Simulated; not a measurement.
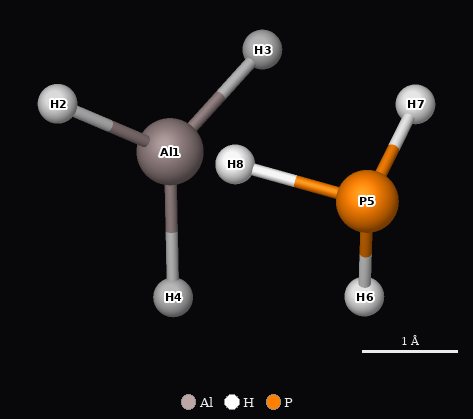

Figure 1. The structure as given in the input (ball-and-stick view, seen at a tilt; atoms are numbered from 1 in the order of the input). Sticks mark near contacts.

Nudged elastic band, with input and output: AlPH6

System: AlPH6.
Method: RKS PBE-D4/def2-SVP.

One setting was made poor on purpose. It belongs to a series of runs on one base structure; here: band between the two ends. Figures and captions count atoms from 1; the log counts them from 0 in places.

### The input
```yaml
crystal:
  periodic: [false, false, false]
  atoms:
    - { symbol: Al, position_ang: [0.019988, 0.034411, 0.12943] }
    - { symbol: H, position_ang: [-0.082525, 0.700548, 1.587557] }
    - { symbol: H, position_ang: [1.451154, -0.093321, -0.578325] }
    - { symbol: H, position_ang: [-1.322973, -0.253043, -0.69573] }
    - { symbol: P, position_ang: [0.173927, -2.962781, 1.197275] }
    - { symbol: H, position_ang: [-0.660937, -2.757183, 0.042322] }
    - { symbol: H, position_ang: [1.385176, -2.633217, 0.494703] }
    - { symbol: H, position_ang: [-0.01611, -1.613313, 1.708768] }
basis:
  gaussian: { orbitals: def2-SVP }
hamiltonian:
  xc: pbe
  dispersion: d4
neb:
  order_check: false
  images: 5
  f_tol: 0.03
  max_iterations: 60
  initial_path: linear
  final_atoms:
    - { symbol: Al, position_ang: [0.11180173, -0.67930737, -0.04424811] }
    - { symbol: H, position_ang: [-0.15592194, 0.59010925, 1.78235541] }
    - { symbol: H, position_ang: [1.45271132, 0.16666984, -0.27012017] }
    - { symbol: H, position_ang: [-1.30732726, -0.12140313, -0.53359805] }
    - { symbol: P, position_ang: [0.24032993, -2.85261208, 0.86829219] }
    - { symbol: H, position_ang: [-0.65738926, -3.38911529, -0.12414531] }
    - { symbol: H, position_ang: [1.42709164, -3.16897335, 0.11362042] }
    - { symbol: H, position_ang: [-0.16359616, -0.12326687, 2.09384362] }
```

Run on 1 thread of Arm Neoverse V1, 24 GiB of memory available, shared host.

Launch command:
```bash
dft run input.yaml --threads 1 --pin off --max-ram 2048MiB --backend cpu --events-out ev --progress --plain --runs-dir out
```

### The program's output
```
Engine: dft, aarch64-unknown-linux-gnu
Functional definition: PBE
  parameter kappa = 0.804
  parameter beta = 0.06672455060314922
  exchange = pbe_x(kappa = kappa, mu = beta*pi^2/3)
  correlation = pbe_c(beta = beta)
748 factors; their error is unknown
mean field evaluation 1: about -15967.3058 eV, gradient 1.6e1 eV
mean field evaluation 2: about -15968.1734 eV, gradient 8.4e0 eV
mean field evaluation 4: about -15968.4988 eV, gradient 5.7e-1 eV
mean field evaluation 8: about -15968.4776 eV, gradient 5.0e-3 eV
mean field -15968.47757941 eV, -586.8307272206 hartree, gradient 5.4e-5 eV, S^2 0.000000; 0 other end points of the search recorded, 0 dependent functions left out
the calculation of the forces begins
reference -15968.47761679 eV, -586.8307285941 hartree; 17, 17 occupied and 49, 49 virtual orbitals, 748 factors
748 factors; their error is unknown
mean field evaluation 16: about -15968.6980 eV, gradient 4.3e0 eV
mean field -15968.74913584 eV, -586.8407067353 hartree, gradient 2.7e-5 eV, S^2 0.000000; 0 other end points of the search recorded, 0 dependent functions left out
[... from here on the field's lines of each further geometry are left out, up to the last ...]
NEB iter   1: max|band force component| = 3.095e0 eV/Å  barrier→ = 1.6368 eV  barrier← = 1.9088 eV  Δτ_max = 0.2000 Å  (162 SCF iters)
NEB iter   2: max|band force component| = 2.318e0 eV/Å  barrier→ = 1.1385 eV  barrier← = 1.4105 eV  Δτ_max = 0.2000 Å  (131 SCF iters)
NEB iter   3: max|band force component| = 1.253e0 eV/Å  barrier→ = 0.7656 eV  barrier← = 1.0377 eV  Δτ_max = 0.2000 Å  (128 SCF iters)
NEB iter   4: max|band force component| = 7.281e0 eV/Å  barrier→ = 0.5323 eV  barrier← = 0.8044 eV  Δτ_max = 0.0997 Å  (126 SCF iters)
NEB iter   5: max|band force component| = 1.614e0 eV/Å  barrier→ = 0.5082 eV  barrier← = 0.7803 eV  Δτ_max = 0.0734 Å  (128 SCF iters)
NEB iter   6: max|band force component| = 6.208e-1 eV/Å  barrier→ = 0.4741 eV  barrier← = 0.7461 eV  Δτ_max = 0.0317 Å  (129 SCF iters)
NEB iter   7: max|band force component| = 7.525e-1 eV/Å  barrier→ = 0.4687 eV  barrier← = 0.7407 eV  CI = image 2  Δτ_max = 0.1472 Å  (115 SCF iters)
NEB iter   8: max|band force component| = 3.095e-1 eV/Å  barrier→ = 0.6049 eV  barrier← = 0.8770 eV  CI = image 2  Δτ_max = 0.0590 Å  (133 SCF iters)
NEB iter   9: max|band force component| = 1.519e-1 eV/Å  barrier→ = 0.5916 eV  barrier← = 0.8636 eV  CI = image 2  Δτ_max = 0.0173 Å  (122 SCF iters)
NEB iter  10: max|band force component| = 3.433e-2 eV/Å  barrier→ = 0.5921 eV  barrier← = 0.8642 eV  CI = image 2  Δτ_max = 0.0044 Å  (127 SCF iters)
the calculation of the forces begins
reference -15968.71580817 eV, -586.8394819659 hartree; 17, 17 occupied and 49, 49 virtual orbitals, 748 factors
748 factors; their error is unknown
mean field evaluation 512: about -15967.8769 eV, gradient 8.8e-6 eV
mean field -15967.87689968 eV, -586.8086526475 hartree, gradient 8.8e-6 eV, S^2 0.000000; 1 other end points of the search recorded, 0 dependent functions left out
the calculation of the forces begins
reference -15967.87693666 eV, -586.8086540066 hartree; 17, 17 occupied and 49, 49 virtual orbitals, 748 factors
NEB iter  11: max|band force component| = 8.446e-3 eV/Å  barrier→ = 0.5921 eV  barrier← = 0.8642 eV  CI = image 2  Δτ_max = 0.0000 Å  (219 SCF iters)
```

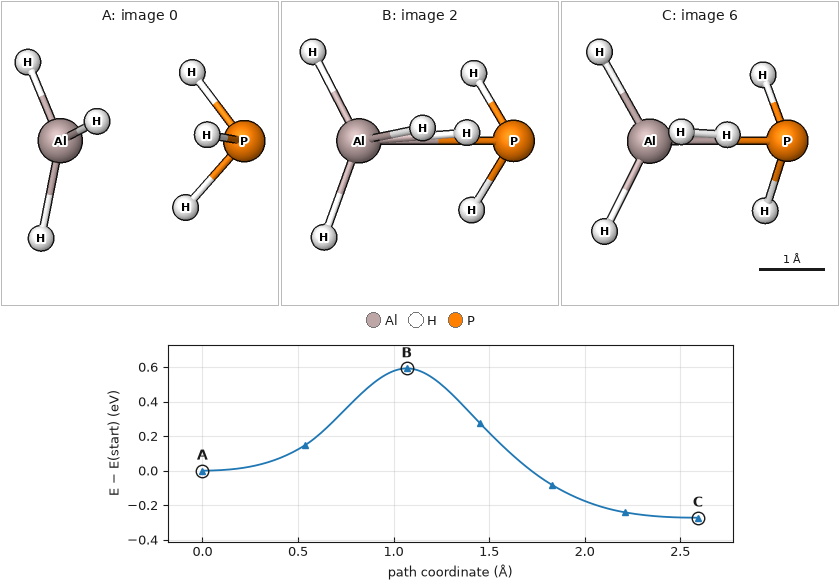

Figure 2. Images of the last band (counted from 0; ball-and-stick, seen at a tilt) above the energy along the path; the line is a cubic interpolation that uses the forces. The highest image is number 2, 0.592 eV above the start and 0.864 eV above the end (the climbing image); the end lies 0.272 eV below the start. The path is 2.59 Å long. The band converged in 11 iterations.

```
Total energy: -15968.01317082 eV, -586.8136605197 hartree
Atom 0 at     0.059251    -0.278542     0.073749 Å, force     0.000746    -0.002222     0.006594 eV/Å
Atom 1 at    -0.092228     0.097632     1.742885 Å, force    -0.000635    -0.000722     0.001520 eV/Å
Atom 2 at     1.516822     0.119946    -0.418728 Å, force     0.002946    -0.000063    -0.000941 eV/Å
Atom 3 at    -1.365566    -0.111203    -0.610518 Å, force    -0.002644     0.000188    -0.002999 eV/Å
Atom 4 at     0.162598    -2.717726     1.112707 Å, force     0.003586     0.002070    -0.004647 eV/Å
Atom 5 at    -0.701161    -2.921732    -0.019339 Å, force    -0.000891    -0.001165     0.002751 eV/Å
Atom 6 at     1.380666    -2.739028     0.348620 Å, force    -0.002041    -0.000568     0.000428 eV/Å
Atom 7 at    -0.012683    -1.027246     1.656625 Å, force    -0.001067     0.002483    -0.002705 eV/Å
Dipole moment:     0.028334    -0.073462    -0.053903 e Å
this run last wrote the band of iteration 11 to [file]
```

### The last band as extended XYZ (Å, eV, eV/Å)
```
8
Properties=species:S:1:pos:R:3:forces:R:3 image=0 energy=-15968.60524
Al    0.0200    0.0344    0.1294    0.0006  -0.0256   0.0183
H    -0.0825    0.7005    1.5876   -0.0002   0.0171  -0.0042
H     1.4512   -0.0933   -0.5783   -0.0009   0.0092  -0.0072
H    -1.3230   -0.2530   -0.6957   -0.0006   0.0093  -0.0072
P     0.1739   -2.9628    1.1973   -0.0011  -0.0234   0.0095
H    -0.6609   -2.7572    0.0423    0.0002   0.0064  -0.0018
H     1.3852   -2.6332    0.4947    0.0021   0.0046  -0.0016
H    -0.0161   -1.6133    1.7088    0.0000   0.0024  -0.0059
8
Properties=species:S:1:pos:R:3:forces:R:3 image=1 energy=-15968.45897
Al    0.0383   -0.0727    0.1187   -0.0345   0.3133   0.1029
H    -0.0991    0.3388    1.6771   -0.0167   0.2989  -0.0366
H     1.5013    0.0415   -0.5126   -0.0203  -0.0703  -0.0802
H    -1.3329   -0.1817   -0.6944    0.0423  -0.0598  -0.0794
P     0.1694   -2.8162    1.2154    0.0174  -0.1704   0.0831
H    -0.7067   -2.8409    0.0722   -0.0023   0.1339   0.0612
H     1.3623   -2.6781    0.4221   -0.0236   0.0972   0.0423
H     0.0151   -1.3686    1.5875    0.0378  -0.5428  -0.0932
8
Properties=species:S:1:pos:R:3:forces:R:3 image=2 energy=-15968.01313
Al    0.0593   -0.2785    0.0737    0.0007  -0.0022   0.0066
H    -0.0922    0.0976    1.7429   -0.0006  -0.0007   0.0015
H     1.5168    0.1199   -0.4187    0.0029  -0.0001  -0.0009
H    -1.3656   -0.1112   -0.6105   -0.0026   0.0002  -0.0030
P     0.1626   -2.7177    1.1127    0.0036   0.0021  -0.0046
H    -0.7012   -2.9217   -0.0193   -0.0009  -0.0012   0.0028
H     1.3807   -2.7390    0.3486   -0.0020  -0.0006   0.0004
H    -0.0127   -1.0272    1.6566   -0.0011   0.0025  -0.0027
8
Properties=species:S:1:pos:R:3:forces:R:3 image=3 energy=-15968.32886
Al    0.0745   -0.4296    0.0371    0.0537  -0.5222  -0.2137
H    -0.0981    0.0556    1.8428   -0.0143   0.0021   0.1895
H     1.4964    0.1840   -0.3443   -0.0544   0.1026   0.0988
H    -1.3613   -0.0449   -0.5406    0.0203   0.1072   0.1024
P     0.1663   -2.7163    0.9827    0.0051   0.0652  -0.2474
H    -0.6921   -3.0027   -0.1282    0.0178  -0.3101  -0.1702
H     1.4005   -2.8098    0.2573    0.0544  -0.2504  -0.1307
H    -0.0385   -0.8141    1.7792   -0.0826   0.8057   0.3713
8
Properties=species:S:1:pos:R:3:forces:R:3 image=4 energy=-15968.68866
Al    0.0832   -0.5209    0.0062    0.0190  -0.1765  -0.1025
H    -0.1113    0.1368    1.9426   -0.0205   0.2073   0.1165
H     1.4649    0.2388   -0.2695   -0.0537   0.0479   0.0609
H    -1.3468    0.0150   -0.4713    0.0296   0.0539   0.0614
P     0.1718   -2.7482    0.8498    0.0077  -0.0341  -0.1520
H    -0.6678   -3.1209   -0.2536    0.0375  -0.2377  -0.1241
H     1.4161   -2.9173    0.1509    0.0220  -0.2057  -0.1029
H    -0.0624   -0.6612    1.9308   -0.0416   0.3449   0.2429
8
Properties=species:S:1:pos:R:3:forces:R:3 image=5 energy=-15968.84642
Al    0.0890   -0.5636    0.0031    0.0018  -0.0300  -0.0110
H    -0.1294    0.2640    2.0048   -0.0071   0.0866   0.0197
H     1.4439    0.2676   -0.1889   -0.0119   0.0080   0.0242
H    -1.3331    0.0454   -0.4098    0.0064   0.0058   0.0202
P     0.1832   -2.8124    0.7271    0.0055  -0.0311  -0.0450
H    -0.6422   -3.2318   -0.3746    0.0138  -0.0705  -0.0433
H     1.4257   -3.0338    0.0355    0.0058  -0.0678  -0.0439
H    -0.0894   -0.5134    2.0887   -0.0144   0.0990   0.0791
8
Properties=species:S:1:pos:R:3:forces:R:3 image=6 energy=-15968.87729
Al    0.1116   -0.6092    0.0348   -0.0089   0.0045   0.0012
H    -0.1540    0.3877    2.0235   -0.0014  -0.0110   0.0031
H     1.4526    0.2599   -0.0698    0.0001  -0.0029   0.0001
H    -1.3078    0.0130   -0.3690    0.0036   0.0006  -0.0010
P     0.2400   -2.8902    0.6289    0.0057  -0.0058  -0.0136
H    -0.6589   -3.2799   -0.4289    0.0109   0.0067   0.0100
H     1.4259   -3.0964   -0.1641   -0.0115  -0.0016   0.0052
H    -0.1617   -0.3627    2.2305    0.0014   0.0095  -0.0051
```

### Key numbers

| quantity | value |
| --- | --- |
| outcome | converged |
| highest image above the start | 0.592 eV |
| highest image above the end | 0.864 eV |
| wall time | 90 s |
| peak memory | 0.11 GiB |

### Remarks

A deliberately poor setting: straight start. Whether the highest image is a saddle point, and of what order, was not checked.
